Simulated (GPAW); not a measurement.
# SnHF$_{2}$: molecular dynamics

SnHF$_{2}$, multiplicity 2, computed with BLYP/dzp, UKS, scalar-relativistic datasets (GPAW 26.7.0).

The geometry: force field.

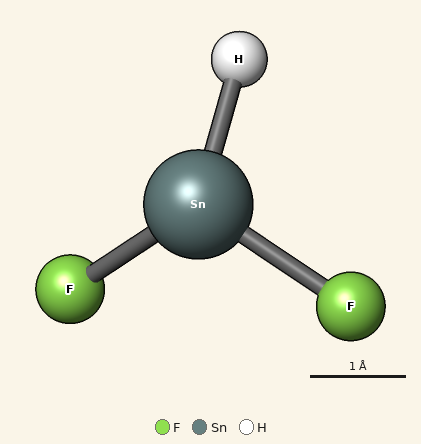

**Figure 1.** The structure as given in the input (ball-and-stick view, seen at a tilt). Sticks mark near contacts. Bond lengths as drawn: F–Sn 1.93 to 2.01 Å and H–Sn 1.75 Å.

## Input file (run.py)
```python
import numpy as np
from ase import units
from ase.io.zmatrix import parse_zmatrix
from ase.md.langevin import Langevin
from ase.md.velocitydistribution import MaxwellBoltzmannDistribution, Stationary, ZeroRotation
from gpaw import GPAW, setup_paths
from gpaw.atom.configurations import parameters
from gpaw.atom.generator import Generator

# Structure
zmat = """
F
Sn 1 r2
F 2 r3 1 a3
H 2 r4 3 a4 1 d4
"""
values = dict(r2=2.006494, r3=1.934121, a3=110.20897, r4=1.74896, a4=107.71342, d4=-117.36472)
system = parse_zmatrix(zmat, defs=values)
system.set_cell([14.0, 14.0, 14.0])
system.center()
system.set_initial_magnetic_moments([0.333333, 0.333333, 0.333333, 0.0])

# No datasets are shipped for this functional: make them
for symbol in ["F", "H", "Sn"]:
    Generator(symbol, xcname="BLYP", scalarrel=True, nofiles=True, txt=None).run(**parameters[symbol])
setup_paths.insert(0, ".")

# DFT calculator
gpaw_calc = GPAW(mode="lcao",
                 basis="dzp",
                 h=0.2,
                 xc="BLYP",
                 occupations={"name": "fermi-dirac", "width": 0.0, "fixmagmom": True},
                 maxiter=100,
                 symmetry="off",
                 txt="run.txt")
system.calc = gpaw_calc

rng = np.random.default_rng(266)
MaxwellBoltzmannDistribution(system, temperature_K=100, rng=rng)
Stationary(system)
ZeroRotation(system)
dyn = Langevin(system, timestep=0.5 * units.fs, temperature_K=100, friction=0.01 / units.fs, rng=rng, trajectory="md.traj", logfile="-")
dyn.run(30)
```

Run on 1 thread of Intel Xeon @ 2.70GHz, 189 GiB of memory available, shared host.

Command:
```bash
python3 run.py
```

## The program's output
```
DeprecationWarning: Use thermalize_momenta
FutureWarning: The implementation of `fixcm=True` in `Langevin` does not strictly sample the correct NVT distributions. The deviations are typically small for large systems but can be more pronounced for small systems. Use `fixcm=False` together with `ase.constraints.FixCom`. `fixcm` is deprecated since ASE 3.28.0 and will be removed in a future release.
  warnings.warn(msg, FutureWarning)
Time[ps]      Etot[eV]     Epot[eV]     Ekin[eV]    T[K]
0.0000         -12.2325     -12.2833       0.0507    98.1
0.0005         -12.2430     -12.2843       0.0413    79.9
0.0010         -12.2456     -12.2853       0.0397    76.8
0.0015         -12.2463     -12.2857       0.0395    76.4
0.0020         -12.2449     -12.2861       0.0412    79.7
0.0025         -12.2261     -12.2868       0.0607   117.3
0.0030         -12.2204     -12.2870       0.0666   128.8
0.0035         -12.2219     -12.2860       0.0641   124.0
0.0040         -12.2184     -12.2840       0.0656   126.9
0.0045         -12.2053     -12.2815       0.0761   147.3
0.0050         -12.2030     -12.2787       0.0756   146.2
0.0055         -12.2031     -12.2754       0.0723   139.7
0.0060         -12.2090     -12.2720       0.0630   121.8
0.0065         -12.1998     -12.2690       0.0692   133.8
0.0070         -12.2135     -12.2671       0.0536   103.7
0.0075         -12.2071     -12.2669       0.0598   115.7
0.0080         -12.2119     -12.2675       0.0556   107.5
0.0085         -12.1850     -12.2682       0.0832   161.0
0.0090         -12.1837     -12.2684       0.0848   164.0
0.0095         -12.1670     -12.2686       0.1016   196.4
0.0100         -12.1531     -12.2686       0.1155   223.5
0.0105         -12.1506     -12.2680       0.1174   227.1
0.0110         -12.1385     -12.2666       0.1280   247.7
0.0115         -12.1460     -12.2639       0.1179   228.0
0.0120         -12.1495     -12.2608       0.1113   215.2
0.0125         -12.1625     -12.2572       0.0948   183.3
0.0130         -12.1436     -12.2529       0.1092   211.3
0.0135         -12.1177     -12.2476       0.1300   251.4
0.0140         -12.1131     -12.2419       0.1288   249.2
0.0145         -12.1104     -12.2366       0.1262   244.1
0.0150         -12.1096     -12.2312       0.1216   235.1
```

## Trajectory as extended XYZ (Å, eV, eV/Å), 31 frames, from step=0 to step=30
```
4
Properties=species:S:1:pos:R:3:forces:R:3 step=0 time_fs=0.0 energy=-12.28325 temperature=98.1
F     5.6627    6.4744    6.2602    0.4778   0.1908   0.1615
Sn    7.6692    6.4744    6.2602   -0.6481  -1.0046  -0.6760
F     8.3373    8.2895    6.2602    0.1248   0.9104   0.1550
H     8.2040    5.7105    7.7398    0.0475  -0.0657   0.4157
4
Properties=species:S:1:pos:R:3:forces:R:3 step=1 time_fs=0.5 energy=-12.28433 temperature=79.9
F     5.6643    6.4745    6.2601    0.4428   0.1918   0.1628
Sn    7.6689    6.4747    6.2601   -0.6108  -1.0678  -0.6315
F     8.3367    8.2877    6.2604    0.1346   0.9568   0.1516
H     8.2101    5.7149    7.7449    0.0356  -0.0517   0.3836
4
Properties=species:S:1:pos:R:3:forces:R:3 step=2 time_fs=1.0 energy=-12.28533 temperature=76.8
F     5.6661    6.4747    6.2601    0.4063   0.1934   0.1643
Sn    7.6687    6.4750    6.2599   -0.5722  -1.1267  -0.5867
F     8.3362    8.2862    6.2606    0.1434   0.9983   0.1482
H     8.2157    5.7184    7.7499    0.0255  -0.0365   0.3508
4
Properties=species:S:1:pos:R:3:forces:R:3 step=3 time_fs=1.5 energy=-12.28574 temperature=76.4
F     5.6678    6.4747    6.2600    0.3692   0.1959   0.1665
Sn    7.6684    6.4751    6.2599   -0.5332  -1.1836  -0.5460
F     8.3357    8.2846    6.2608    0.1525   1.0393   0.1451
H     8.2221    5.7214    7.7542    0.0061  -0.0228   0.3134
4
Properties=species:S:1:pos:R:3:forces:R:3 step=4 time_fs=2.0 energy=-12.28607 temperature=79.7
F     5.6696    6.4747    6.2599    0.3305   0.1988   0.1680
Sn    7.6682    6.4753    6.2599   -0.4881  -1.2423  -0.4969
F     8.3353    8.2831    6.2608    0.1609   1.0768   0.1420
H     8.2288    5.7238    7.7592   -0.0142  -0.0041   0.2689
4
Properties=species:S:1:pos:R:3:forces:R:3 step=5 time_fs=2.5 energy=-12.28678 temperature=117.3
F     5.6716    6.4748    6.2598    0.2886   0.2009   0.1685
Sn    7.6679    6.4755    6.2598   -0.4319  -1.3006  -0.4322
F     8.3351    8.2819    6.2611    0.1693   1.1073   0.1403
H     8.2364    5.7266    7.7664   -0.0460   0.0185   0.2020
4
Properties=species:S:1:pos:R:3:forces:R:3 step=6 time_fs=3.0 energy=-12.28702 temperature=128.8
F     5.6736    6.4749    6.2598    0.2430   0.2039   0.1652
Sn    7.6676    6.4757    6.2596   -0.3635  -1.3684  -0.3441
F     8.3348    8.2807    6.2614    0.1771   1.1376   0.1378
H     8.2449    5.7281    7.7763   -0.0843   0.0570   0.1102
4
Properties=species:S:1:pos:R:3:forces:R:3 step=7 time_fs=3.5 energy=-12.28601 temperature=124.0
F     5.6757    6.4751    6.2599    0.1938   0.2078   0.1598
Sn    7.6671    6.4759    6.2594   -0.2886  -1.4353  -0.2541
F     8.3345    8.2797    6.2618    0.1847   1.1675   0.1355
H     8.2539    5.7282    7.7864   -0.1219   0.0987   0.0171
4
Properties=species:S:1:pos:R:3:forces:R:3 step=8 time_fs=4.0 energy=-12.28404 temperature=126.9
F     5.6779    6.4753    6.2602    0.1437   0.2114   0.1553
Sn    7.6667    6.4760    6.2592   -0.2129  -1.4908  -0.1756
F     8.3343    8.2788    6.2623    0.1913   1.1917   0.1335
H     8.2630    5.7283    7.7955   -0.1480   0.1295  -0.0527
4
Properties=species:S:1:pos:R:3:forces:R:3 step=9 time_fs=4.5 energy=-12.28146 temperature=147.3
F     5.6803    6.4756    6.2604    0.0901   0.2126   0.1522
Sn    7.6662    6.4760    6.2589   -0.1321  -1.5353  -0.1073
F     8.3342    8.2780    6.2628    0.1960   1.2106   0.1307
H     8.2739    5.7297    7.8034   -0.1697   0.1494  -0.1090
4
Properties=species:S:1:pos:R:3:forces:R:3 step=10 time_fs=5.0 energy=-12.27865 temperature=146.2
F     5.6828    6.4759    6.2605    0.0327   0.2112   0.1494
Sn    7.6658    6.4760    6.2587   -0.0486  -1.5664  -0.0485
F     8.3343    8.2775    6.2635    0.1986   1.2223   0.1274
H     8.2854    5.7329    7.8107   -0.1987   0.1618  -0.1605
4
Properties=species:S:1:pos:R:3:forces:R:3 step=11 time_fs=5.5 energy=-12.27539 temperature=139.7
F     5.6854    6.4761    6.2607   -0.0305   0.2087   0.1478
Sn    7.6652    6.4760    6.2585    0.0375  -1.5892  -0.0005
F     8.3343    8.2771    6.2642    0.1997   1.2302   0.1244
H     8.2971    5.7365    7.8165   -0.2282   0.1716  -0.2078
4
Properties=species:S:1:pos:R:3:forces:R:3 step=12 time_fs=6.0 energy=-12.27195 temperature=121.8
F     5.6881    6.4764    6.2607   -0.0954   0.2074   0.1502
Sn    7.6646    6.4761    6.2584    0.1231  -1.6060   0.0337
F     8.3344    8.2769    6.2650    0.2003   1.2352   0.1229
H     8.3078    5.7388    7.8202   -0.2561   0.1821  -0.2418
4
Properties=species:S:1:pos:R:3:forces:R:3 step=13 time_fs=6.5 energy=-12.26895 temperature=133.8
F     5.6908    6.4765    6.2610   -0.1554   0.2063   0.1570
Sn    7.6640    6.4760    6.2582    0.2070  -1.6128   0.0629
F     8.3343    8.2768    6.2658    0.1992   1.2357   0.1196
H     8.3172    5.7431    7.8238   -0.2810   0.1897  -0.2734
4
Properties=species:S:1:pos:R:3:forces:R:3 step=14 time_fs=7.0 energy=-12.26712 temperature=103.7
F     5.6934    6.4766    6.2611   -0.2082   0.2053   0.1649
Sn    7.6636    6.4759    6.2581    0.2819  -1.6079   0.0842
F     8.3341    8.2769    6.2666    0.1977   1.2329   0.1138
H     8.3244    5.7511    7.8275   -0.2975   0.1815  -0.2878
4
Properties=species:S:1:pos:R:3:forces:R:3 step=15 time_fs=7.5 energy=-12.26687 temperature=115.7
F     5.6958    6.4766    6.2612   -0.2594   0.2047   0.1701
Sn    7.6632    6.4757    6.2579    0.3479  -1.5889   0.0907
F     8.3340    8.2771    6.2672    0.1934   1.2235   0.1063
H     8.3291    5.7608    7.8294   -0.3007   0.1739  -0.2796
4
Properties=species:S:1:pos:R:3:forces:R:3 step=16 time_fs=8.0 energy=-12.26745 temperature=107.5
F     5.6983    6.4767    6.2613   -0.3134   0.2010   0.1757
Sn    7.6628    6.4754    6.2577    0.4095  -1.5598   0.0854
F     8.3338    8.2775    6.2679    0.1877   1.2097   0.0985
H     8.3335    5.7710    7.8291   -0.2947   0.1701  -0.2661
4
Properties=species:S:1:pos:R:3:forces:R:3 step=17 time_fs=8.5 energy=-12.26823 temperature=161.0
F     5.7008    6.4770    6.2614   -0.3707   0.1934   0.1809
Sn    7.6624    6.4752    6.2577    0.4753  -1.5229   0.0781
F     8.3338    8.2781    6.2685    0.1796   1.1891   0.0891
H     8.3385    5.7828    7.8288   -0.2856   0.1560  -0.2558
4
Properties=species:S:1:pos:R:3:forces:R:3 step=18 time_fs=9.0 energy=-12.26845 temperature=164.0
F     5.7033    6.4774    6.2616   -0.4337   0.1840   0.1848
Sn    7.6619    6.4748    6.2576    0.5492  -1.4796   0.0726
F     8.3340    8.2787    6.2692    0.1688   1.1626   0.0777
H     8.3453    5.7963    7.8287   -0.2808   0.1276  -0.2491
4
Properties=species:S:1:pos:R:3:forces:R:3 step=19 time_fs=9.5 energy=-12.26859 temperature=196.4
F     5.7059    6.4777    6.2616   -0.4995   0.1743   0.1865
Sn    7.6613    6.4746    6.2576    0.6230  -1.4305   0.0550
F     8.3341    8.2796    6.2698    0.1569   1.1330   0.0652
H     8.3523    5.8103    7.8266   -0.2795   0.1098  -0.2422
4
Properties=species:S:1:pos:R:3:forces:R:3 step=20 time_fs=10.0 energy=-12.26864 temperature=223.5
F     5.7085    6.4778    6.2616   -0.5665   0.1650   0.1857
Sn    7.6608    6.4743    6.2576    0.6965  -1.3768   0.0331
F     8.3343    8.2804    6.2703    0.1444   1.1039   0.0504
H     8.3594    5.8269    7.8242   -0.2719   0.0957  -0.2213
4
Properties=species:S:1:pos:R:3:forces:R:3 step=21 time_fs=10.5 energy=-12.26802 temperature=227.1
F     5.7111    6.4779    6.2616   -0.6307   0.1592   0.1852
Sn    7.6604    6.4740    6.2575    0.7681  -1.3218   0.0156
F     8.3346    8.2813    6.2709    0.1302   1.0739   0.0333
H     8.3668    5.8447    7.8224   -0.2738   0.0547  -0.1903
4
Properties=species:S:1:pos:R:3:forces:R:3 step=22 time_fs=11.0 energy=-12.26656 temperature=247.7
F     5.7134    6.4782    6.2618   -0.6932   0.1570   0.1885
Sn    7.6599    6.4736    6.2574    0.8347  -1.2649  -0.0101
F     8.3348    8.2821    6.2715    0.1161   1.0461   0.0145
H     8.3748    5.8634    7.8194   -0.2674   0.0165  -0.1481
4
Properties=species:S:1:pos:R:3:forces:R:3 step=23 time_fs=11.5 energy=-12.26390 temperature=228.0
F     5.7156    6.4786    6.2619   -0.7528   0.1575   0.1958
Sn    7.6594    6.4733    6.2574    0.9003  -1.2101  -0.0354
F     8.3350    8.2830    6.2722    0.1016   1.0203  -0.0046
H     8.3841    5.8815    7.8160   -0.2697  -0.0114  -0.1017
4
Properties=species:S:1:pos:R:3:forces:R:3 step=24 time_fs=12.0 energy=-12.26076 temperature=215.2
F     5.7178    6.4791    6.2620   -0.8098   0.1602   0.2049
Sn    7.6590    6.4730    6.2573    0.9643  -1.1570  -0.0608
F     8.3353    8.2838    6.2728    0.0864   0.9968  -0.0229
H     8.3928    5.8988    7.8125   -0.2642  -0.0360  -0.0646
4
Properties=species:S:1:pos:R:3:forces:R:3 step=25 time_fs=12.5 energy=-12.25725 temperature=183.3
F     5.7199    6.4794    6.2622   -0.8670   0.1643   0.2124
Sn    7.6586    6.4727    6.2572    1.0293  -1.1040  -0.0817
F     8.3356    8.2848    6.2737    0.0701   0.9744  -0.0416
H     8.4007    5.9151    7.8098   -0.2649  -0.0574  -0.0370
4
Properties=species:S:1:pos:R:3:forces:R:3 step=26 time_fs=13.0 energy=-12.25288 temperature=211.3
F     5.7220    6.4794    6.2624   -0.9285   0.1691   0.2185
Sn    7.6582    6.4724    6.2571    1.1090  -1.0565  -0.0832
F     8.3359    8.2860    6.2744    0.0520   0.9538  -0.0589
H     8.4105    5.9300    7.8089   -0.2711  -0.0732  -0.0382
4
Properties=species:S:1:pos:R:3:forces:R:3 step=27 time_fs=13.5 energy=-12.24764 temperature=251.4
F     5.7241    6.4796    6.2627   -0.9882   0.1750   0.2245
Sn    7.6577    6.4720    6.2569    1.1921  -1.0056  -0.0727
F     8.3362    8.2875    6.2750    0.0332   0.9372  -0.0753
H     8.4219    5.9458    7.8092   -0.2844  -0.0928  -0.0518
4
Properties=species:S:1:pos:R:3:forces:R:3 step=28 time_fs=14.0 energy=-12.24193 temperature=249.2
F     5.7262    6.4799    6.2632   -1.0502   0.1808   0.2282
Sn    7.6572    6.4717    6.2567    1.2775  -0.9502  -0.0622
F     8.3365    8.2891    6.2758    0.0144   0.9177  -0.0902
H     8.4323    5.9634    7.8101   -0.2960  -0.1167  -0.0590
4
Properties=species:S:1:pos:R:3:forces:R:3 step=29 time_fs=14.5 energy=-12.23662 temperature=244.1
F     5.7282    6.4802    6.2636   -1.1092   0.1857   0.2298
Sn    7.6568    6.4712    6.2566    1.3592  -0.8901  -0.0503
F     8.3369    8.2909    6.2767   -0.0048   0.8884  -0.1033
H     8.4412    5.9812    7.8115   -0.2905  -0.1179  -0.0531
4
Properties=species:S:1:pos:R:3:forces:R:3 step=30 time_fs=15.0 energy=-12.23119 temperature=235.1
F     5.7302    6.4805    6.2642   -1.1731   0.1911   0.2289
Sn    7.6563    6.4707    6.2564    1.4505  -0.8314  -0.0268
F     8.3372    8.2929    6.2775   -0.0245   0.8446  -0.1149
H     8.4496    5.9981    7.8145   -0.2915  -0.1325  -0.0523
```

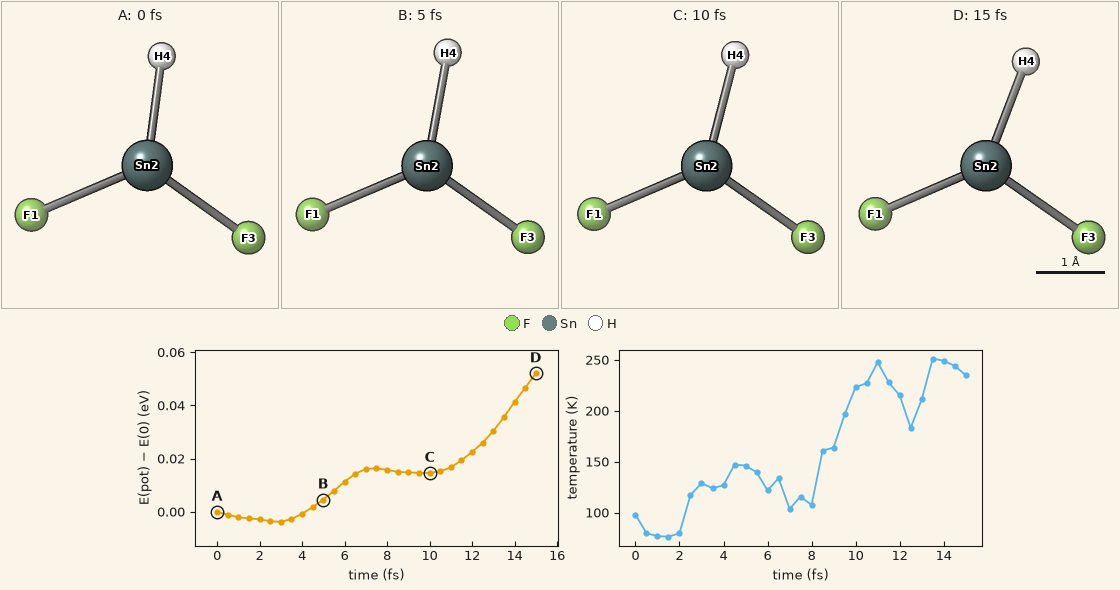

**Figure 2.** Frames of the molecular dynamics (ball-and-stick, seen on its broad side) above the curves, on which the letters mark them. The trajectory kept here has 31 frames over 15 fs. The temperature starts at 98 K, ranges from 76 to 251 K and averages 204 K over the second half. The potential energy ends 0.052 eV above its first value. After an unweighted best fit of the last frame on the first, the root-mean-square displacement is 0.12 Å.

## Summary

- outcome: finished
- mean temperature over the second half: 204 K
- trajectory: 31 frames kept, 15 fs
- basis functions (step not recorded): 54
- wall time: 13 min
- peak memory: 1.1 GiB

## Notes

Further notes kept with the run: datasets made with stock radii, not tested. So short a trajectory is not equilibrated.
